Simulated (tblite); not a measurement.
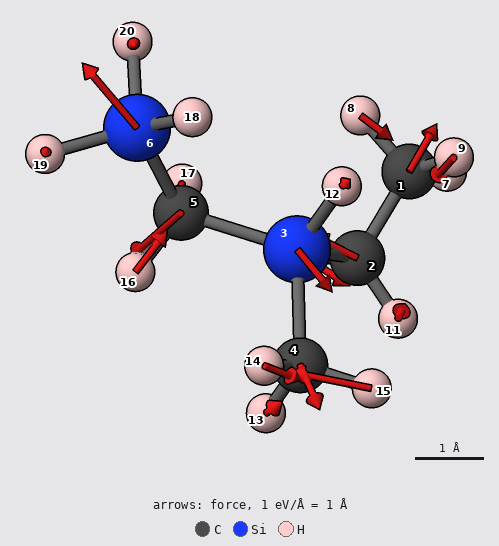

Starting geometry of C$_{4}$H$_{14}$Si$_{2}$ with the computed forces as red arrows. A ball-and-stick model, seen at a tilt.

The calculation used GFN2-xTB geometry optimisation, gas phase (tblite 0.8.0). 

### What follows when this structure is relaxed?

It isn't relaxed: the largest force vector, on a C atom, is 1.59 eV/Å. The final displacements have little in common with the starting forces (cosine between the two patterns 0.10). After 210 geometry steps the energy has fallen by 11.4 kcal/mol. The atom that moves furthest after the best rigid fit is an H atom (2.43 Å). By element the largest moves are H 2.43 Å, C 0.61 Å, Si 0.56 Å. Among the contacts that change: C–Si 1.847 → 1.898 Å, C–H 1.126 → 1.086 Å, C–H 1.106 → 1.085 Å, C–Si 1.879 → 1.900 Å. Bond angles that change, for instance: C–C–Si 105.2° → 113.4°, C–C–H 115.0° → 108.8°, H–C–H 111.8° → 106.2°. Among other motions, groups turn about C–Si by about 55°, C–Si by about 45°, C–Si by about 40°.

Cost: the GFN2-xTB geometry optimisation behind this (20 atoms in its input) took 1.3 s of wall time on one thread of Arm Neoverse V2, with a peak memory of 0.18 GiB. The host was shared with other jobs, which can slow a run.
